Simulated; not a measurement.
# NbAu2: one candidate structure, part 3 of 3

Aim: relax NbAu2 from this start, cadmium chloride type (R-3m, No. 166), and see where it ends.

DFT PBE, scalar-relativistic, plane waves, PAW. The steps go on from the part before.

**4. Full relaxation**

Contents of input.yaml:

```yaml
crystal:
  lattice:
    - [1.4732177755, 0.8505626792, 7.167244278]
    - [-1.4732177755, 0.8505626792, 7.167244278]
    - [0.0, -1.7011253585, 7.167244278]
  atoms:
    - { symbol: Nb, position: [0.0, 0.0, 0.0] }
    - { symbol: Au, position: [0.7757069545, 0.7757069545, 0.7757069545] }
    - { symbol: Au, position: [0.2242930455, 0.2242930455, 0.2242930455] }
basis:
  ecutwfc: 420
kpoints:
  mp_grid: { grid: [18, 18, 18] }
hamiltonian:
  xc: pbe
scf:
  occupations: { method: gaussian, width: 0.1 }
output:
  forces: true
  stress: true
  eigenvalues: true
relax:
  adjacent_minimum: "off"
  f_tol: 0.01
  max_steps: 80
  cell: { stress_tol: 0.05 }
```

On the command line:

```console
> dft run input.yaml --threads 1 --pin off --max-ram 2560MiB --backend cpu --events-out ev --progress --plain --runs-dir out
```

What it wrote:

```text
Warning: RAYON_NUM_THREADS=1 ignored (pool sized by the plan → 1); use --threads N
basis.fft_grid_basis auto: the FFT boxes are laid along the combinations [[1, 0, -1], [0, 1, -1], [0, 0, 1]] of the cell's own vectors, 2.946, 2.946 and 7.366 Å long. The dense box has 20×20×50 points. Along the cell's own vectors, as sized, it would have 50×50×50, 6.25 times as many. Of the 12 symmetry operations that the crystal satisfies within crystal.symmetry.tolerance (time reversal apart; of a slab, those that keep its plane) the dense box along the cell's own vectors carries 12, and the one as laid loses 8 of those. basis.fft_grid_basis: typed keeps the cell's own vectors: state it where this run's energies or levels are differenced outside the engine with another run's, or held beside a run that keeps those vectors.
Engine: dft, x86_64-unknown-linux-gnu
Pseudopotentials: kind: paw
Pseudopotential: Nb, paw, valence charge 13, recommended cutoff 420 eV (normal), Nb.paw
Pseudopotential: Au, paw, valence charge 19, recommended cutoff 420 eV (normal), Au.paw
Functional definition: PBE
  parameter kappa = 0.804
  parameter beta = 0.06672455060314922
  exchange = pbe_x(kappa = kappa, mu = beta*pi^2/3)
  correlation = pbe_c(beta = beta)
Crystal: 3 atoms, lattice volume = 53.886 Å³
Basis set: ecut = 420 eV, 1025 PW (Γ), FFT grids on a1−a3, a2−a3, a3, exchange–correlation on 40×40×100 points (8 copies of the dense FFT grid, shifted against one another)
Bands: 31, of which v1, the nominal top of the filled ones, is band 26 counted from 1 (25 counted from 0)
Symmetry: 12 space group operations
Space group: R-3m (ITA 166), of the structure as read, at distance tolerance 3.8e-5 Å
k-points: 580 of 5832
Non-local potential: Nb, projectors of the file, l = 0: 3, l = 1: 2, l = 2: 2, l = 3: 1
Non-local potential: Au, projectors of the file, l = 0: 3, l = 1: 2, l = 2: 2, l = 3: 1
PAW form: soft (Blöchl's): semilocal exchange-correlation on the pseudo side does not see the compensation charge
PAW one-centre angular grid: Nb, 590 points (default); XC on 64 Gauss nodes
PAW one-centre angular grid: Au, 590 points (default); XC on 64 Gauss nodes
Initial density: superposition of atomic densities (neutral atoms: chi_scale 0, normalization atom), corrected by the library's trained network
Initial wavefunctions: pseudopotential atomic-orbital guess
Functional: x = pbe(κ = 0.804, μ = 0.2195149727645171), c = pbe(β = 0.06672455060314922)
SCF iter   1: F=—  HF=-30850.965380 eV  |F-HF|=—  |Δ(HF+E_count)|=         —  Δρ=6.93e-3  dr2=1.35e-1  ethr=1.77e-3  ⟨swp⟩=5.3  Hψ=61937  notcnv=0
preconditioner: auto → Kerker (q_TF=auto, 2.703 Å⁻¹)  [metal: Δε(μ)=0.003 eV  Ē_g=7.176 eV  σ=0.100 eV  W_gap=0.02  n_scr=18 (ndim 8)  ℏωp=26.3 eV  f_vac=0.000  D(μ)=2.29/eV (n_scr^D=24)]
SCF iter   2: F=—  HF=-30850.958192 eV  |F-HF|=—  |Δ(HF+E_count)|=   7.19e-3  Δρ=3.58e-3  dr2=2.82e-2  ethr=2.64e-4  ⟨swp⟩=1.0  Hψ=22620  notcnv=0
SCF iter   3: F=—  HF=-30850.955617 eV  |F-HF|=—  |Δ(HF+E_count)|=   2.58e-3  Δρ=1.15e-3  dr2=3.21e-3  ethr=5.53e-5  ⟨swp⟩=1.0  Hψ=17542  notcnv=0
SCF iter   4: F=—  HF=-30850.955252 eV  |F-HF|=—  |Δ(HF+E_count)|=   3.65e-4  Δρ=3.23e-4  dr2=9.68e-5  ethr=6.30e-6  ⟨swp⟩=1.6  Hψ=18627  notcnv=0
SCF iter   5: F=—  HF=-30850.955254 eV  |F-HF|=—  |Δ(HF+E_count)|=   1.14e-6  Δρ=1.02e-4  dr2=8.68e-6  ethr=1.90e-7  ⟨swp⟩=2.1  Hψ=24418  notcnv=0
SCF iter   6: F=—  HF=-30850.955253 eV  |F-HF|=—  |Δ(HF+E_count)|=   1.84e-7  Δρ=2.42e-5  dr2=4.58e-7  ethr=1.70e-8  ⟨swp⟩=1.9  Hψ=22920  notcnv=0
SCF iter   7: F=-30850.955253 eV  HF=-30850.955253 eV  |F-HF|=4.16e-9  |Δ(HF+E_count)|=   2.96e-8  Δρ=6.12e-6  dr2=2.12e-8  ethr=1.96e-10  ⟨swp⟩=7.6  Hψ=67994  notcnv=0
SCF 1 converged in 7 iterations: F = -30850.955253 eV  dr2 = 2.12e-8
relax step   1: F+E_penalty+E_count = -30850.95525332 eV  Δ(F+E_penalty+E_count) = +0.000e0 eV  max|allowed force component| = 2.723e-2 eV/Å  Δτ_max = 0.0000 Å  P = +0.032 GPa  Ω = 53.886 Å³  (7 SCF iters, dr2 threshold 1.00e-7 eV, accepted)
Crystal: 3 atoms, lattice volume = 53.940 Å³
Basis set: ecut = 420 eV, 1051 PW (Γ), FFT grids on a1−a3, a2−a3, a3, exchange–correlation on 40×40×100 points (8 copies of the dense FFT grid, shifted against one another)
Initial density: handed on by an earlier stage of this run
Initial wavefunctions: those handed on with the density
iter 1 solved again at ethr=1.40e-5 eV; its pass at ethr=3.10e-3 eV (dr2=7.12e-3 eV) is discarded
SCF iter   1: F=—  HF=-30850.959884 eV  |F-HF|=—  |Δ(HF+E_count)|=         —  Δρ=2.57e-3  dr2=7.17e-3  ethr=1.40e-5  ⟨swp⟩=1.7  Hψ=83898  notcnv=0
preconditioner: auto → Kerker (q_TF=auto, 2.703 Å⁻¹)  [metal: Δε(μ)=0.001 eV  Ē_g=7.089 eV  σ=0.100 eV  W_gap=0.01  n_scr=18 (ndim 8)  ℏωp=26.3 eV  f_vac=0.000  D(μ)=2.57/eV (n_scr^D=30)]
SCF iter   2: F=—  HF=-30850.958811 eV  |F-HF|=—  |Δ(HF+E_count)|=   1.07e-3  Δρ=1.49e-3  dr2=2.73e-3  ethr=1.40e-5  ⟨swp⟩=1.0  Hψ=17980  notcnv=0
SCF iter   3: F=—  HF=-30850.958141 eV  |F-HF|=—  |Δ(HF+E_count)|=   6.70e-4  Δρ=2.33e-4  dr2=5.77e-5  ethr=5.35e-6  ⟨swp⟩=2.0  Hψ=25121  notcnv=0
SCF iter   4: F=—  HF=-30850.958136 eV  |F-HF|=—  |Δ(HF+E_count)|=   4.42e-6  Δρ=6.33e-5  dr2=3.51e-6  ethr=1.13e-7  ⟨swp⟩=2.1  Hψ=24393  notcnv=0
SCF iter   5: F=-30850.958136 eV  HF=-30850.958136 eV  |F-HF|=7.31e-8  |Δ(HF+E_count)|=   1.25e-9  Δρ=1.72e-5  dr2=2.41e-7  ethr=5.88e-10  ⟨swp⟩=5.6  Hψ=69351  notcnv=0
SCF 2 converged in 5 iterations: F = -30850.958136 eV  dr2 = 2.41e-7
relax step   2: F+E_penalty+E_count = -30850.95813629 eV  Δ(F+E_penalty+E_count) = -2.883e-3 eV  max|allowed force component| = 4.757e-2 eV/Å  Δτ_max = 0.0116 Å  P = -0.121 GPa  Ω = 53.940 Å³  energy of the carried Pulay correction = -1.566e-5 eV  (5 SCF iters, dr2 threshold 3.00e-7 eV, accepted)
Crystal: 3 atoms, lattice volume = 53.867 Å³
iter 1 solved again at ethr=9.05e-6 eV; its pass at ethr=3.10e-3 eV (dr2=4.62e-3 eV) is discarded
SCF iter   1: F=—  HF=-30850.958927 eV  |F-HF|=—  |Δ(HF+E_count)|=         —  Δρ=1.41e-3  dr2=4.62e-3  ethr=9.05e-6  ⟨swp⟩=1.2  Hψ=64996  notcnv=0
preconditioner: auto → Kerker (q_TF=auto, 2.704 Å⁻¹)  [metal: Δε(μ)=0.001 eV  Ē_g=7.089 eV  σ=0.100 eV  W_gap=0.01  n_scr=18 (ndim 8)  ℏωp=26.3 eV  f_vac=0.000  D(μ)=2.59/eV (n_scr^D=30)]
SCF iter   2: F=—  HF=-30850.958537 eV  |F-HF|=—  |Δ(HF+E_count)|=   3.90e-4  Δρ=7.65e-4  dr2=1.27e-3  ethr=9.05e-6  ⟨swp⟩=1.0  Hψ=17980  notcnv=0
SCF iter   3: F=—  HF=-30850.958355 eV  |F-HF|=—  |Δ(HF+E_count)|=   1.82e-4  Δρ=1.47e-4  dr2=7.14e-5  ethr=2.49e-6  ⟨swp⟩=2.1  Hψ=22702  notcnv=0
SCF iter   4: F=—  HF=-30850.958359 eV  |F-HF|=—  |Δ(HF+E_count)|=   4.01e-6  Δρ=6.91e-5  dr2=3.64e-6  ethr=1.40e-7  ⟨swp⟩=2.0  Hψ=21458  notcnv=0
SCF iter   5: F=—  HF=-30850.958358 eV  |F-HF|=—  |Δ(HF+E_count)|=   5.63e-7  Δρ=1.91e-5  dr2=7.17e-7  ethr=7.14e-9  ⟨swp⟩=2.5  Hψ=28464  notcnv=0
SCF iter   6: F=-30850.958358 eV  HF=-30850.958358 eV  |F-HF|=5.50e-9  |Δ(HF+E_count)|=   4.95e-8  Δρ=5.61e-6  dr2=2.04e-8  ethr=2.77e-10  ⟨swp⟩=4.2  Hψ=59199  notcnv=0
SCF 3 converged in 6 iterations: F = -30850.958358 eV  dr2 = 2.04e-8
relax step   3: F+E_penalty+E_count = -30850.95835816 eV  Δ(F+E_penalty+E_count) = -2.219e-4 eV  max|allowed force component| = 3.540e-2 eV/Å  Δτ_max = 0.0093 Å  P = -0.109 GPa  Ω = 53.867 Å³  energy of the carried Pulay correction = +5.583e-6 eV  (6 SCF iters, dr2 threshold 1.41e-7 eV, accepted)
Crystal: 3 atoms, lattice volume = 53.829 Å³
iter 1 solved again at ethr=1.78e-7 eV; its pass at ethr=3.10e-3 eV (dr2=9.10e-5 eV) is discarded
SCF iter   1: F=—  HF=-30850.958534 eV  |F-HF|=—  |Δ(HF+E_count)|=         —  Δρ=4.61e-4  dr2=9.10e-5  ethr=1.78e-7  ⟨swp⟩=2.0  Hψ=78530  notcnv=0
preconditioner: auto → Kerker (q_TF=auto, 2.704 Å⁻¹)  [metal: Δε(μ)=0.002 eV  Ē_g=7.104 eV  σ=0.100 eV  W_gap=0.01  n_scr=18 (ndim 8)  ℏωp=26.3 eV  f_vac=0.000  D(μ)=2.57/eV (n_scr^D=30)]
SCF iter   2: F=—  HF=-30850.958521 eV  |F-HF|=—  |Δ(HF+E_count)|=   1.22e-5  Δρ=2.49e-4  dr2=2.56e-5  ethr=1.78e-7  ⟨swp⟩=2.3  Hψ=24955  notcnv=0
SCF iter   3: F=—  HF=-30850.958516 eV  |F-HF|=—  |Δ(HF+E_count)|=   5.66e-6  Δρ=5.77e-5  dr2=1.34e-6  ethr=5.02e-8  ⟨swp⟩=2.1  Hψ=23163  notcnv=0
SCF iter   4: F=-30850.958515 eV  HF=-30850.958515 eV  |F-HF|=4.37e-9  |Δ(HF+E_count)|=   2.05e-7  Δρ=1.08e-5  dr2=4.59e-8  ethr=3.04e-10  ⟨swp⟩=3.1  Hψ=71479  notcnv=0
SCF 4 converged in 4 iterations: F = -30850.958515 eV  dr2 = 4.59e-8
relax step   4: F+E_penalty+E_count = -30850.95851549 eV  Δ(F+E_penalty+E_count) = -1.573e-4 eV  max|allowed force component| = 2.617e-3 eV/Å  Δτ_max = 0.0034 Å  P = +0.087 GPa  Ω = 53.829 Å³  energy of the carried Pulay correction = +1.653e-5 eV  (4 SCF iters, dr2 threshold 1.55e-7 eV, accepted)
Crystal: 3 atoms, lattice volume = 53.875 Å³
iter 1 solved again at ethr=7.01e-7 eV; its pass at ethr=3.10e-3 eV (dr2=3.57e-4 eV) is discarded
SCF iter   1: F=—  HF=-30850.958536 eV  |F-HF|=—  |Δ(HF+E_count)|=         —  Δρ=3.19e-4  dr2=3.58e-4  ethr=7.01e-7  ⟨swp⟩=1.0  Hψ=63589  notcnv=0
preconditioner: auto → Kerker (q_TF=auto, 2.703 Å⁻¹)  [metal: Δε(μ)=0.004 eV  Ē_g=7.106 eV  σ=0.100 eV  W_gap=0.02  n_scr=18 (ndim 8)  ℏωp=26.3 eV  f_vac=0.000  D(μ)=2.56/eV (n_scr^D=30)]
SCF iter   2: F=—  HF=-30850.958512 eV  |F-HF|=—  |Δ(HF+E_count)|=   2.42e-5  Δρ=1.01e-4  dr2=5.10e-5  ethr=7.01e-7  ⟨swp⟩=1.0  Hψ=17981  notcnv=0
SCF iter   3: F=—  HF=-30850.958514 eV  |F-HF|=—  |Δ(HF+E_count)|=   1.70e-6  Δρ=4.68e-5  dr2=6.48e-6  ethr=1.00e-7  ⟨swp⟩=1.0  Hψ=17988  notcnv=0
SCF iter   4: F=—  HF=-30850.958508 eV  |F-HF|=—  |Δ(HF+E_count)|=   5.64e-6  Δρ=1.23e-5  dr2=2.08e-7  ethr=1.27e-8  ⟨swp⟩=2.5  Hψ=27136  notcnv=0
SCF iter   5: F=—  HF=-30850.958508 eV  |F-HF|=—  |Δ(HF+E_count)|=   3.00e-8  Δρ=3.70e-6  dr2=2.31e-8  ethr=3.94e-11  ⟨swp⟩=4.5  Hψ=59170  notcnv=0
SCF iter   6: F=-30850.958508 eV  HF=-30850.958508 eV  |F-HF|=1.49e-10  |Δ(HF+E_count)|=   1.35e-9  Δρ=8.61e-7  dr2=5.44e-10  ethr=3.94e-11  ⟨swp⟩=3.7  Hψ=51334  notcnv=0
SCF 5 converged in 6 iterations: F = -30850.958508 eV  dr2 = 5.44e-10
relax step   5: F+E_penalty+E_count = -30850.95850792 eV  Δ(F+E_penalty+E_count) = +7.567e-6 eV  max|allowed force component| = 7.102e-4 eV/Å  Δτ_max = 0.0001 Å  P = -0.041 GPa  Ω = 53.875 Å³  energy of the carried Pulay correction = +3.120e-6 eV  (6 SCF iters, dr2 threshold 2.01e-8 eV, accepted)
Initial wavefunctions: pseudopotential atomic-orbital guess (no wavefunctions were taken with the density)
iter 1 solved again at ethr=2.41e-8 eV; its pass at ethr=3.10e-3 eV (dr2=1.23e-5 eV) is discarded
SCF iter   1: F=—  HF=-30850.958483 eV  |F-HF|=—  |Δ(HF+E_count)|=         —  Δρ=1.26e-4  dr2=2.23e-7  ethr=2.41e-8  ⟨swp⟩=3.5  Hψ=109920  notcnv=0
preconditioner: auto → Kerker (q_TF=auto, 2.703 Å⁻¹)  [metal: Δε(μ)=0.004 eV  Ē_g=7.101 eV  σ=0.100 eV  W_gap=0.02  n_scr=18 (ndim 8)  ℏωp=26.3 eV  f_vac=0.000  D(μ)=2.57/eV (n_scr^D=30)]
SCF iter   2: F=—  HF=-30850.958508 eV  |F-HF|=—  |Δ(HF+E_count)|=   2.49e-5  Δρ=6.41e-5  dr2=5.73e-8  ethr=4.37e-10  ⟨swp⟩=2.5  Hψ=25693  notcnv=0
SCF iter   3: F=—  HF=-30850.958514 eV  |F-HF|=—  |Δ(HF+E_count)|=   6.73e-6  Δρ=9.07e-7  dr2=4.58e-10  ethr=1.12e-10  ⟨swp⟩=2.4  Hψ=26610  notcnv=0
SCF iter   4: F=—  HF=-30850.958514 eV  |F-HF|=—  |Δ(HF+E_count)|=  3.49e-10  Δρ=3.37e-7  dr2=4.10e-11  ethr=1.00e-12  ⟨swp⟩=6.8  Hψ=89388  notcnv=0
SCF iter   5: F=-30850.958514 eV  HF=-30850.958514 eV  |F-HF|=1.46e-11  |Δ(HF+E_count)|=  2.91e-11  Δρ=8.55e-8  dr2=7.75e-12  ethr=1.00e-12  ⟨swp⟩=5.0  Hψ=72932  notcnv=0
SCF 6 converged in 5 iterations: F = -30850.958514 eV  dr2 = 7.75e-12
relax step   6: F+E_penalty+E_count = -30850.95851442 eV  Δ(F+E_penalty+E_count) = -6.497e-6 eV  max|allowed force component| = 7.329e-4 eV/Å  Δτ_max = 0.0000 Å  P = -0.041 GPa  Ω = 53.875 Å³  stress off target by 4.68e-2 GPa  SCF on the basis re-selected at this cell (its energy is not comparable with the rows above)  (5 SCF iters)
basis re-selected at this cell: Δ(F+E_penalty+E_count) = -6.497e-6 eV, ΔP = +0.000 GPa vs the last step (what re-selecting the basis moved, of the pressure what is left beyond the Pulay correction that the steps carried, after the strain that the cell walked since its last selection, with what the two solves' SCF thresholds leave and, on support functions, any second-order correction that the steps lacked; it is no measure of the basis error at this ecutwfc). This SCF's stress stands 4.68e-2 GPa from its target on what of the cell is left free (relax.cell.stress_tol is 5.00e-2 GPa) and its largest allowed force component is 7.33e-4 eV/Å (relax.f_tol is 1.00e-2 eV/Å): within both
SCF converged after 5 iterations
Free energy (F): -30850.958514 eV
Harris-Foulkes:  -30850.958514 eV  (|F-HF|=1.46e-11)
Internal energy: -30850.945678 eV  (E = F + TS)
E sigma→0 (E₀):  -30850.952096 eV
Entropy (-TS):   -0.012836 eV (-4.279 meV/atom)
Fermi energy:    19.213980 eV
--- Per-component energies (eV) ---
  E_band       = -535.337183
  E_kinetic    = 1601.635258
  E_local      = -4521.053462  (includes V_loc(G=0)·N_el)
  E_nonlocal   = 265.793579
  E_hartree    = 1855.242880
  E_xc         = -631.613446
  E_vxc        = -763.513564  (∫ρ·V_xc dr)
  E_paw        = -22485.310906  (= ΣΔE_a)
  E_vpaw       = -828.687545  (= ΣTr[D̂ρ^β])
  E_aug_tail   = 0.002841  (compensation charges beyond the density's cutoff)
  E_ewald      = -6935.642422
  E_smearing   = -0.012836  (= −TS)
  E_closure    = 0.000000  (closes the sum)
  Σ components = -30850.958514   (vs F -30850.958514, Δ=0.00e0)
--- Forces (eV/Å), atoms counted from 1 ---
  atom   1  Nb    -0.00000000    -0.00000000     0.00000000
  atom   2  Au     0.00000000    -0.00000000     0.00073293
  atom   3  Au    -0.00000000     0.00000000    -0.00073293
  max |Σ_I F_I| component: 7.23e-19 eV/Å
--- Stress (GPa, compression-positive) ---
       -0.046774       0.000000      -0.000000
        0.000000      -0.046774      -0.000000
       -0.000000      -0.000000      -0.030690
  P = ⅓ Tr σ = -0.0414 GPa (-0.414 kbar)
--- Band table (eV; the first three rows and the last of 580) ---
  k-point 0: bands = ["-86.5429", "-86.5402", "-38.0619", "-37.9973", "-37.8842", "-37.8842", "-37.8758", "-37.8758", "-35.8986", "-12.1163", "-11.3266", "-11.3266", "10.1525", "11.8696", "13.3853", "14.5676", "14.5676", "14.6426", "14.6426", "15.3577", "15.4882", "15.5310", "15.5310", "16.1895", "16.1895", "17.9001", "19.5541", "19.5541", "22.0830", "22.0830", "26.5992"]
  k-point 1: bands = ["-86.5427", "-86.5401", "-38.0609", "-37.9973", "-37.8883", "-37.8854", "-37.8800", "-37.8768", "-35.8940", "-12.1112", "-11.3603", "-11.3342", "10.2490", "11.9557", "13.4480", "14.5205", "14.5853", "14.6239", "14.6973", "15.2001", "15.3290", "15.5121", "15.6669", "16.1844", "16.2527", "18.1067", "19.4650", "19.6476", "22.0193", "22.0580", "26.7228"]
  k-point 2: bands = ["-86.5421", "-86.5396", "-38.0581", "-37.9974", "-37.9001", "-37.8922", "-37.8887", "-37.8797", "-35.8807", "-12.0966", "-11.4567", "-11.3559", "10.5312", "12.2021", "13.6144", "14.3936", "14.4307", "14.7883", "14.8558", "14.8891", "15.0975", "15.4596", "15.7688", "16.1717", "16.4720", "18.5857", "19.2461", "19.9246", "21.8685", "21.9854", "27.0495"]
  k-point 579: bands = ["-86.5429", "-86.5402", "-38.0593", "-38.0000", "-37.8842", "-37.8842", "-37.8758", "-37.8758", "-35.8985", "-12.1165", "-11.3266", "-11.3266", "10.6228", "11.4114", "13.2124", "14.0538", "14.5188", "14.5188", "14.6770", "14.6770", "15.6729", "15.6729", "16.0344", "16.0344", "16.9470", "18.7607", "19.6075", "19.6075", "22.0611", "22.0611", "24.1951"]
--- Relaxed structure (5 steps of the walk, 5 accepted, 1 SCFs on fresh bases) ---
  F+E_penalty+E_count = -30850.95851442 eV   max|allowed force component| = 7.329e-4 eV/Å   (the final SCF, on the basis selected at the relaxed cell)
  cell:  # Å, volume = 53.8753 Å³
    - [1.465149975057102, 0.8459047324855441, 7.244940549024485]
    - [-1.465149975057102, 0.8459047324855441, 7.244940549024485]
    - [1.004056374987518e-34, -1.6918094650216302, 7.244940549018584]
  atoms:
    - { symbol: Nb, position: [8.130860971266236e-20, 8.130860971266231e-20, 8.130860971088115e-20] }
    - { symbol: Au, position: [0.7754374666131042, 0.7754374666131042, 0.7754374666131042] }
    - { symbol: Au, position: [0.22456253338689597, 0.22456253338689597, 0.22456253338689594] }
```

Run time: 3.9 min. Hardware: 1 thread of Intel Xeon Platinum 8375C at 2.90GHz (Ice Lake), shared host; peak memory 0.96 GiB.

The steps of the relaxation:

| step | E - E(step 1) (eV/cell) | largest force component (eV/Å) | pressure (GPa) | volume (Å³) |
| --- | --- | --- | --- | --- |
| 1 | 0.0000 | 0.0272 | 0.03 | 53.89 |
| 2 | -0.0029 | 0.0476 | -0.12 | 53.94 |
| 3 | -0.0031 | 0.0354 | -0.11 | 53.87 |
| 4 | -0.0033 | 0.0026 | 0.09 | 53.83 |
| 5 | -0.0033 | 0.0007 | -0.04 | 53.88 |
| 6 | -0.0033 | 0.0007 | -0.04 | 53.88 |

Step 1 is the start. Step 6 repeats the geometry before it on a plane-wave basis chosen anew for that cell, so its energy need not be comparable with the rows above.

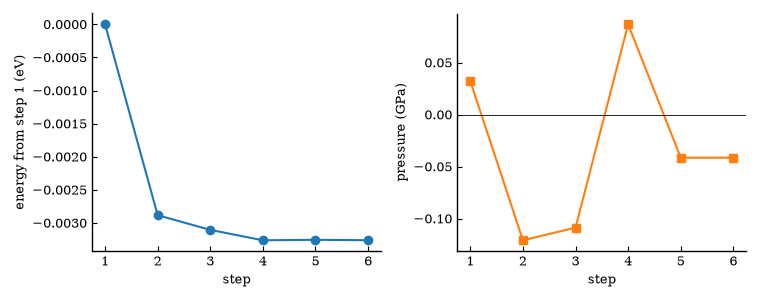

Energy and pressure along the relaxation.

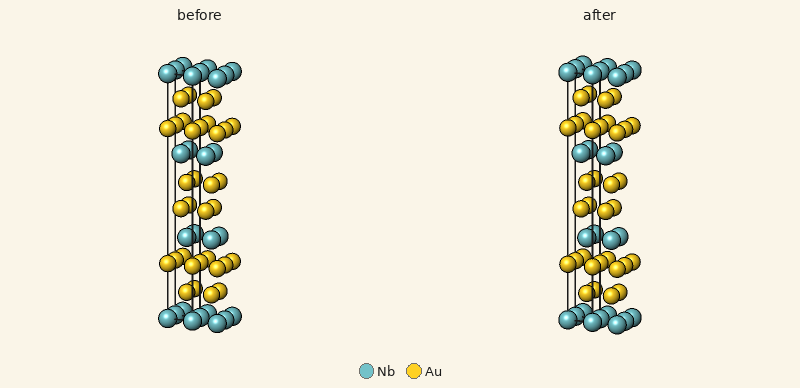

Before and after, at one scale.

Lengths and angles in the start's conventional setting:

|  | before | after | change |
| --- | --- | --- | --- |
| a (Å) | 2.946 | 2.930 | -0.5 % |
| b (Å) | 2.946 | 2.930 | -0.5 % |
| c (Å) | 21.502 | 21.735 | +1.1 % |
| volume (Å³/atom) | 17.96 | 17.96 | 0.0 % |
| shortest distance (Å) | 2.897 | 2.907 | +0.4 % |
| space group (0.01 Å) | R-3m | R-3m | same |

Forces and stress were held to the start's 12 operations: a distortion of lower symmetry was not tested.

**5. Changed: mp_grid.grid [12, 12, 12]**

Contents of input.yaml:

```yaml
crystal:
  lattice:
    - [1.4651499751, 0.8459047325, 7.244940549]
    - [-1.4651499751, 0.8459047325, 7.244940549]
    - [0.0, -1.691809465, 7.244940549]
  atoms:
    - { symbol: Nb, position: [0.0, 0.0, 0.0] }
    - { symbol: Au, position: [0.7754374666, 0.7754374666, 0.7754374666] }
    - { symbol: Au, position: [0.2245625334, 0.2245625334, 0.2245625334] }
basis:
  ecutwfc: 420
kpoints:
  mp_grid: { grid: [12, 12, 12] }
hamiltonian:
  xc: pbe
scf:
  occupations: { method: gaussian, width: 0.1 }
output:
  forces: true
  eigenvalues: true
  stress: true
```

On the command line:

```console
> dft run input.yaml --threads 1 --pin off --max-ram 2560MiB --backend cpu --events-out ev --progress --plain --runs-dir out
```

What it wrote (excerpt; [...] marks lines left out):

```text
Warning: RAYON_NUM_THREADS=1 ignored (pool sized by the plan → 1); use --threads N
[...]
[... 4 set-up lines as earlier in the session ...]
[...]
Crystal: 3 atoms, lattice volume = 53.875 Å³
[...]
Fermi energy:    19.155006 eV
[...]
--- Forces (eV/Å), atoms counted from 1 ---
  atom   1  Nb    -0.00000000     0.00000000     0.00000000
  atom   2  Au    -0.00000000    -0.00000000    -0.01272449
  atom   3  Au     0.00000000     0.00000000     0.01272449
[...]
--- Stress (GPa, compression-positive) ---
        0.378515       0.000000       0.000000
        0.000000       0.378515       0.000000
        0.000000       0.000000      -0.543885
  P = ⅓ Tr σ = 0.0710 GPa (0.710 kbar)
--- Band table (eV; the first three rows and the last of 189) ---
[...]
```

Run time: 11 s. Hardware: 1 thread of Intel Xeon Platinum 8375C at 2.90GHz (Ice Lake), shared host; peak memory 0.55 GiB.

```
    run     ending  energy change  pressure (GPa)  gap (eV)  force (eV/Å)  cycles     time
 step 4  converged              0             0.0      0.00          0.00       -  3.9 min
variant  converged  -2.2 meV/atom             0.1      0.00          0.01       7     11 s
```

Changing the k-point mesh moves the energy by -2.2 meV/atom. Sampling errors of the energy have no fixed sign.

**6. Results**

What follows sums up all 3 parts. Changes of volume or cell count from the first structure of part 1.

Formation energies count from the elements, computed with the same settings in runs not shown here.

| quantity | value |
| --- | --- |
| cell (conventional) | a = 2.930 Å, b = 2.930 Å, c = 21.735 Å, α = 90.00°, β = 90.00°, γ = 120.00° |
| space group | R-3m (No. 166) |
| volume | 17.96 Å³/atom |
| gap on the mesh | none (metal) |
| formation energy from the elements | -0.005 eV/atom |

The space group stayed R-3m, and from the first guess the volume went from 17.20 to 17.96 Å³/atom. Its formation energy is near zero. Spin-orbit coupling is left out for Au.
